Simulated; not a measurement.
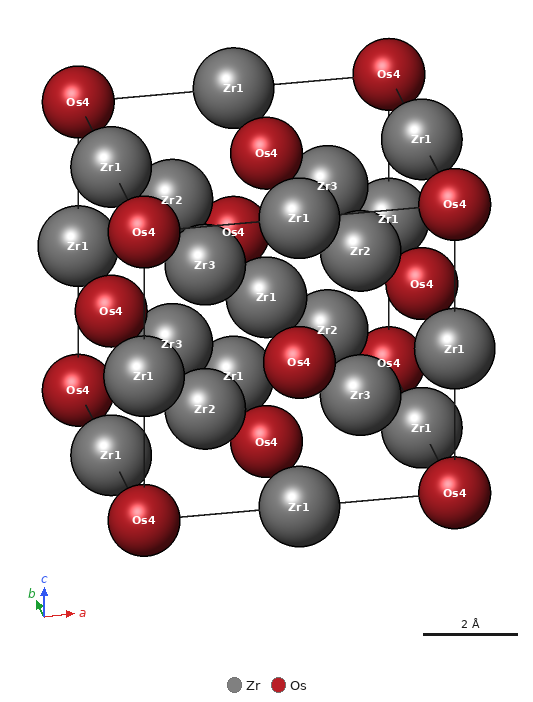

*The structure (spheres-only view of the cell 4 times as large as that of the calculation, set on its symmetry axes, seen at an oblique angle; atoms are numbered from 1 in the order of the input).*

# Run report: Zr3Os, single-point calculation

The run: single-point calculation of Zr3Os (Fm-3m, 4 atoms in the cell). Method and program: DFT, PBE, plane waves, PAW.

The structure was made by swapping elements on the sites of another compound; it need not be a known phase.

**Input file**
```yaml
crystal:
  lattice:
    - [0.0, 3.3906120031, 3.3906120031]
    - [3.3906120031, 0.0, 3.3906120031]
    - [3.3906120031, 3.3906120031, 0.0]
  atoms:
    - { symbol: Zr, position: [0.5, 0.5, 0.5], spin: 2.0 }
    - { symbol: Zr, position: [0.25, 0.25, 0.25] }
    - { symbol: Zr, position: [0.75, 0.75, 0.75] }
    - { symbol: Os, position: [0.0, 0.0, 0.0] }
basis:
  ecutwfc: 420
kpoints:
  mp_grid: { grid: [12, 12, 12] }
hamiltonian:
  xc: pbe
scf:
  occupations: { method: gaussian, width: 0.1 }
  max_iter: 100
output:
  forces: true
  eigenvalues: true
  stress: true
```

Machine: 1 thread of Arm Neoverse V1, 24 GiB of memory available, shared host.

Launched with:
```bash
dft run input.yaml --threads 1 --pin off --max-ram 2560MiB --backend cpu --events-out ev --progress --plain --runs-dir out
```

**The program's output**
```
Error: inconsistent input (magnetization.spin_polarized): false but per-atom `spin:`, `per_species`, `initial_magnetization`, `magnetic_field`, or `spin_locking` is set
```

**What the run reported**

- outcome: refused by the program
- space group (tolerance 0.01 Å): Fm-3m (225)

**Diagnosis**

The input was spoiled on purpose: a moment without spin polarisation (`magnetization` and `crystal.atoms[0].spin`). The program refused the input: “inconsistent input (magnetization.spin_polarized): false but per-atom `spin:`, `per_species`, `initial_magnetization`, `magnetic_field`, or `spin_locking` is set”

The run behind this (4 atoms in its input) lasted 0.02 s of wall time on one thread of Arm Neoverse V1. The machine was shared with other jobs. The program was a development build.
